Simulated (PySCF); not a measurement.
**C$_{2}$H$_{6}$LaO$_{2}$ (La(OCH3)2): density, localisation and related maps**

```xyz
11

La    0.0000    0.0000   -0.4947
O     1.9504    0.0064    0.6333
C     2.9700    0.0076    1.5522
H     3.9587   -0.2324    1.1006
H     3.0986    0.9915    2.0565
H     2.8213   -0.7330    2.3696
O    -1.9504   -0.0064    0.6333
C    -2.9700   -0.0076    1.5522
H    -3.9587    0.2324    1.1006
H    -3.0986   -0.9915    2.0565
H    -2.8213    0.7330    2.3696
```

Core potentials replace the inner electrons of La.

Computed with PySCF 2.14.0, RKS PBE0, La lcecp-0-SVP with ECP47, O def2-SVP, C def2-SVP, H def2-SVP; non-relativistic Hamiltonian with scalar-relativistic core potentials where named; density fitting.

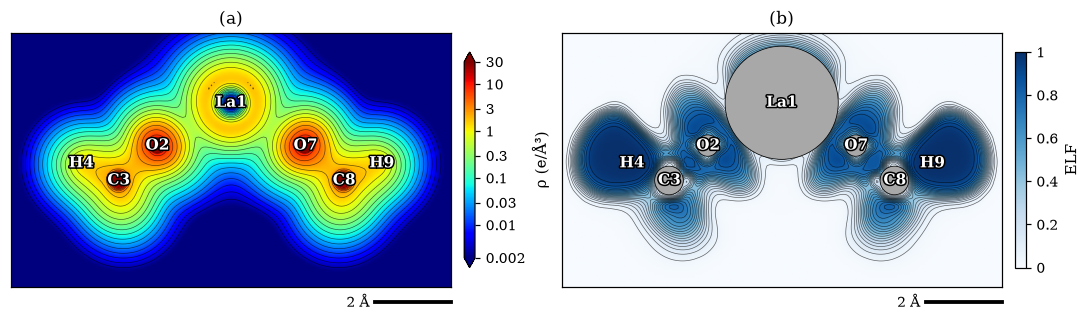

Figure 1. (a) electron density; (b) ELF on the plane of atoms O2, La1 and O7. Grey discs cover the atomic cores in the ELF map.

What do the fields say about this system?

- Atoms in the plane: La, O, C and H.
- C–O (1.37 Å): the density is about 2.2 e/Å³ at the midpoint, with its minimum of 1.9 e/Å³ about 0.5 Å from C; the ELF peaks at about 0.85 between the atoms (a shared but strongly polarised pair).
- La–O (2.25 Å): the density is about 0.53 e/Å³ at the midpoint, with its minimum of 0.46 e/Å³ about 1.2 Å from La; the ELF is about 0.20 at the midpoint: a largely ionic contact.
- C–H (1.11 Å): the density is about 1.9 e/Å³ at the midpoint; the ELF climbs to about 1 towards the hydrogen, as it does in any bond to H; an ordinary covalent bond to hydrogen.

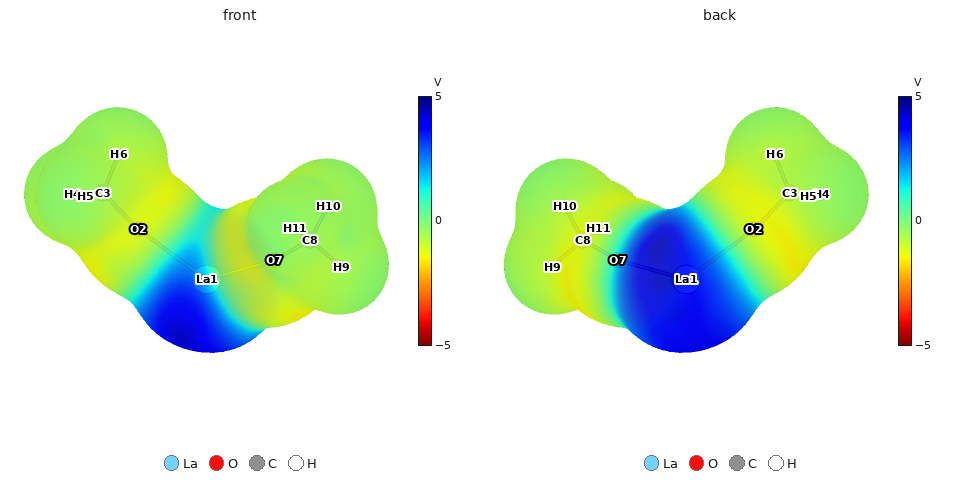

Figure 2. The molecular electrostatic potential painted on the density surface at 0.002 e/bohr³, seen from the front and from behind; red is negative and blue positive.

Describe the electrostatic potential map.

The most negative region (about −1.5 V) lies over O2, C3, O7 and C8, the most positive (about +4.2 V) over La1.

How polar is the molecule by this calculation?

Its dipole moment is 5.09 D.

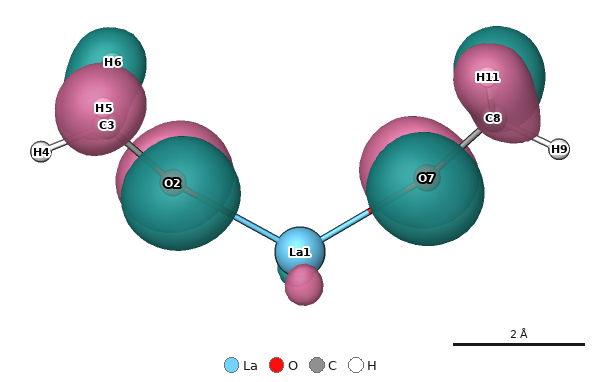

Figure 3. The HOMO at ±0.1 Å⁻³ᐟ² (teal and pink are the two phases), seen at a tilt.

Describe this orbital and give its energy.

By Hirshfeld shares it lies mainly on O2 (about 35 %), O7 (about 35 %), C3 (about 5 %) and C8 (about 5 %). Its energy is −5.90 eV.

Time and hardware: the PySCF run behind this (11 atoms in its input) took 18 s of wall time on 2 threads of Intel Xeon 6975P-C (Granite Rapids). The host was shared, so the time is rough.
